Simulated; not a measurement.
C₃H₁₂BNSi (SMILES BN(CC)[SiH2]C)

```yaml
atoms:
  - { symbol: B, position_ang: [-0.4572, -1.5494, -0.7000] }
  - { symbol: N, position_ang: [0.2285, -0.4703, -0.1457] }
  - { symbol: C, position_ang: [1.4736, 0.0119, -0.7538] }
  - { symbol: C, position_ang: [1.2283, 1.0638, -1.8182] }
  - { symbol: Si, position_ang: [-0.2824, 0.3867, 1.2987] }
  - { symbol: C, position_ang: [-1.9393, -0.1748, 1.9220] }
  - { symbol: H, position_ang: [-1.4857, -1.9213, -0.2129] }
  - { symbol: H, position_ang: [-0.0007, -2.0996, -1.6649] }
  - { symbol: H, position_ang: [2.1243, 0.4190, 0.0298] }
  - { symbol: H, position_ang: [2.0010, -0.8419, -1.1858] }
  - { symbol: H, position_ang: [0.6282, 0.6479, -2.6306] }
  - { symbol: H, position_ang: [2.1740, 1.4177, -2.2359] }
  - { symbol: H, position_ang: [0.6948, 1.9236, -1.4071] }
  - { symbol: H, position_ang: [0.7688, 0.1901, 2.3374] }
  - { symbol: H, position_ang: [-0.3097, 1.8444, 0.9879] }
  - { symbol: H, position_ang: [-2.7179, -0.0286, 1.1710] }
  - { symbol: H, position_ang: [-2.2024, 0.4107, 2.8074] }
  - { symbol: H, position_ang: [-1.9264, -1.2298, 2.2006] }
```

Geometry: PBE0-D4/def2-TZVP.

These are results of RKS PBE0-D4/def2-TZVPP, not measurements.

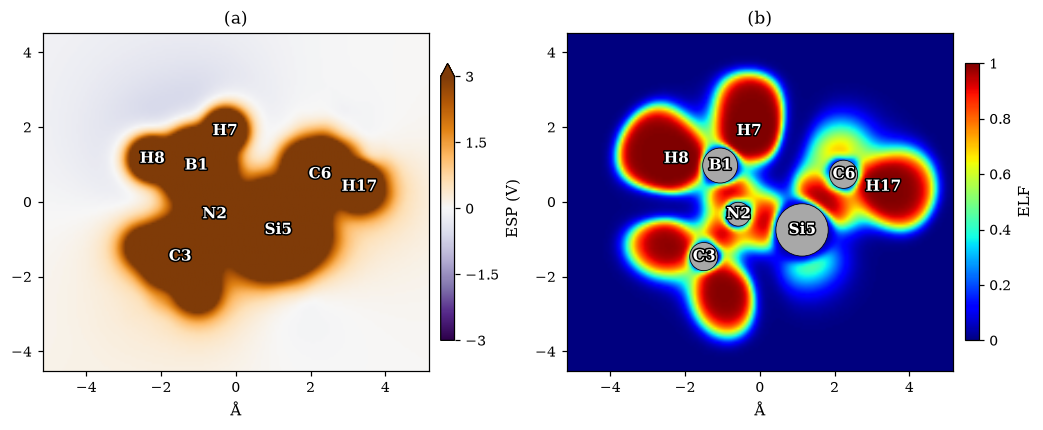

Figure 1. (a) molecular electrostatic potential; (b) ELF on the plane of atoms Si5, C6 and H17. Grey discs cover the atomic cores in the ELF map.

Interpret the plot.

Answer. The plane passes through B, N, C, Si and H nuclei. B–N (1.39 Å): the ELF peaks at about 0.90 between the atoms, as expected for a polar covalent bond. C–N (1.47 Å): the ELF peaks at about 0.90 between the atoms; a shared electron pair. Si–N (1.76 Å): the ELF peaks at about 0.95 between the atoms: a shared but strongly polarised pair. C–Si (1.86 Å): the ELF peaks at about 0.95 between the atoms; localised, covalent bonding. C–H (1.09 Å): the ELF climbs to about 1 towards the hydrogen, as it does in any bond to H; a covalent bond by its length. In this plane, outside the dense part of the molecule, the potential is most negative (−0.6 V) near H8.

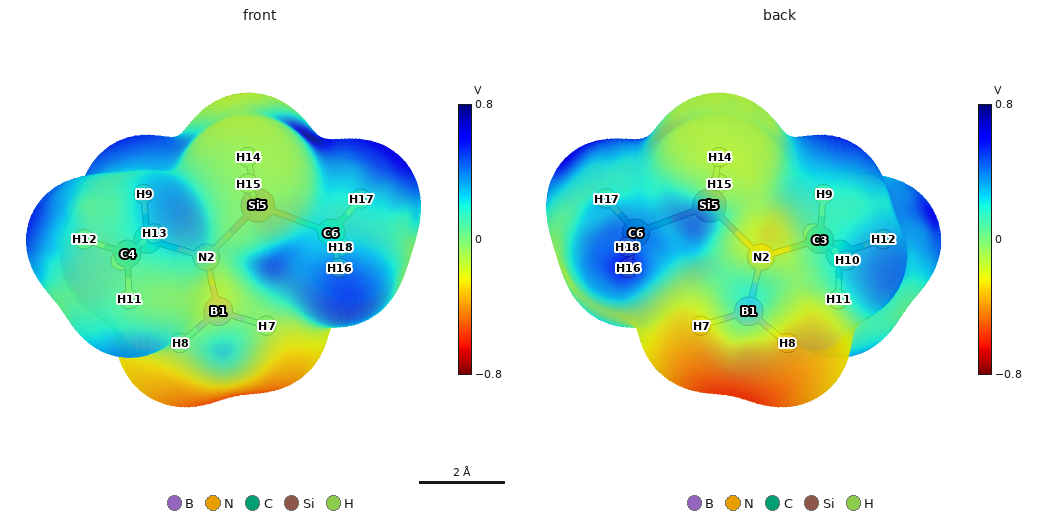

Figure 2. The molecular electrostatic potential painted on the density surface at 0.001 e/bohr³, seen from the front and from behind; red is negative and blue positive.

Describe the electrostatic potential map.

Answer. The most negative region (about −0.6 V) lies over H8, the most positive (about +0.7 V) over Si5 and H17.

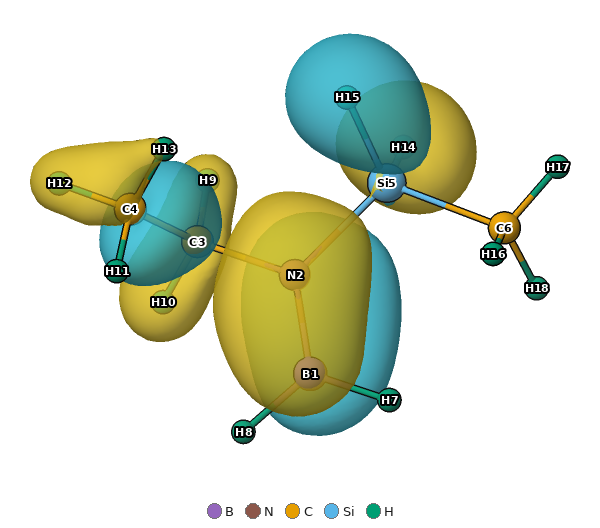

Figure 3. The HOMO at ±0.08 Å⁻³ᐟ² (yellow and cyan are the two phases), seen at a tilt.

What is the character of this orbital?

Answer. It lies mainly on N2 (about 40 %), B1 (about 15 %), Si5 (about 10 %), C3 (about 5 %), H14 (about 5 %) and C4 (about 5 %). Its energy is −7.77 eV.

Time and hardware: a run of the PBE0-D4/def2-TZVPP single point behind this (18 atoms in its input) needed 2.7 s on 8 threads of Arm Neoverse V2. Command: `dft run in.yaml --threads 8 --pin off --events-out ev --progress --plain --max-ram 18278MiB`. The host was shared, and the program was a development build.
